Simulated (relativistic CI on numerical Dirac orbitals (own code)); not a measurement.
**Run report: Os⁶⁺, relativistic CI calculation**

Os⁶⁺. Computed at this level: Dirac-Coulomb-Breit CI, KLI orbitals optimised for each configuration, model QED (radiative potential, 1s self-energy scaled to tabulated hydrogen-like ionisation energies), valence Slater integrals scaled by 0.8, Kramers-Heisenberg scattering through one core-hole configuration in a parametric crystal field (relativistic CI on numerical Dirac orbitals, in-house).

**Input**
```
atom Os  Z=76  charge=6  electrons=70
nucleus A=192  rms_radius_fm=5.4126
hamiltonian dirac-coulomb  breit=on  qed=on  c_scale=1
orbitals kli  potential=per-configuration
slater_scale 0.8
correlation none
mixing on
configurations
  [Xe] 4f14 5d2
  [Kr] 4d10 4f14 5s2 5p5 5d3
end
rixs O2,3 T=80 core_hole_width=1
crystal_field Oh 10Dq=18950
```

Launched within a batch (the task file carries these settings):
```bash
python <driver script> task.json out
```

The program writes its results to a structured record and prints no log; tables and figures of this report are taken from that record.

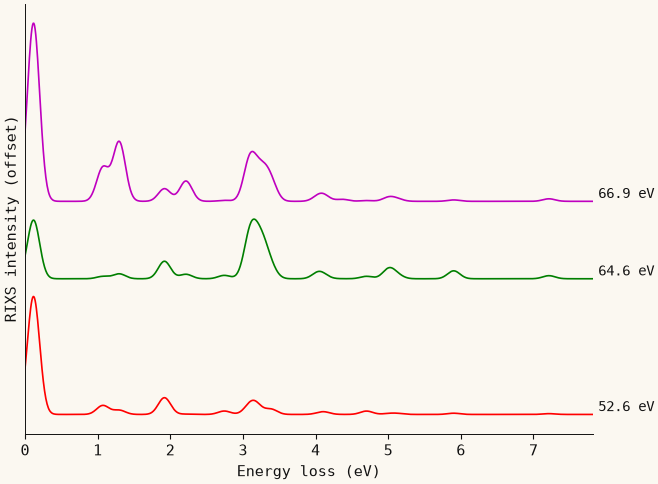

Resonant inelastic X-ray scattering at the O₂,₃ edge of Os⁶⁺, [Xe] 4f¹⁴ 5d², in a field of Oh symmetry with 10Dq = 18,950 cm⁻¹, for three incident energies; the elastic line is left out and the lowest final levels are broadened by a Gaussian of 0.2 eV. Computed by the Kramers–Heisenberg formula on Dirac–Coulomb–Breit multiplets, Slater integrals scaled by 0.8, 80 K, core-hole width 1 eV, all polarisations summed. At 52.6 eV the curve peaks at 0.11, 1.1, 1.9 and 3.1 eV; among the strongest single levels are 0.117 eV (T₂, S = 0.9, 66 %), 1.92 eV (T₂, S = 0.5, 9 %) and 1.07 eV (T₁, S = 1.0, 5 %). At 64.6 eV the curve peaks at 0.11, 1.3, 1.9, 2.2, 3.2, 4.0, 5.0 and 5.9 eV; among the strongest single levels are 0.117 eV (T₂, S = 0.9, 33 %), 3.09 eV (T₂, S = 0.8, 20 %) and 3.28 eV (E, S = 1.0, 15 %). At 66.9 eV the curve peaks at 0.11, 1.3, 1.9, 2.2 and 3.1 eV; among the strongest single levels are 0.117 eV (T₂, S = 0.9, 100 %), 1.30 eV (A₁, S = 0.9, 33 %) and 3.09 eV (T₂, S = 0.8, 21 %). Percentages refer to the strongest inelastic level of all.

**Summary**

```
quantity                      value
 outcome                  converged
hardware  1 CPU thread, shared host
CPU time                     0.54 s
```

**Remarks**

To bear in mind: free-ion energies: absolute edge positions are off by a few eV from solids; atomic spin-orbit and Slater integrals without covalency.
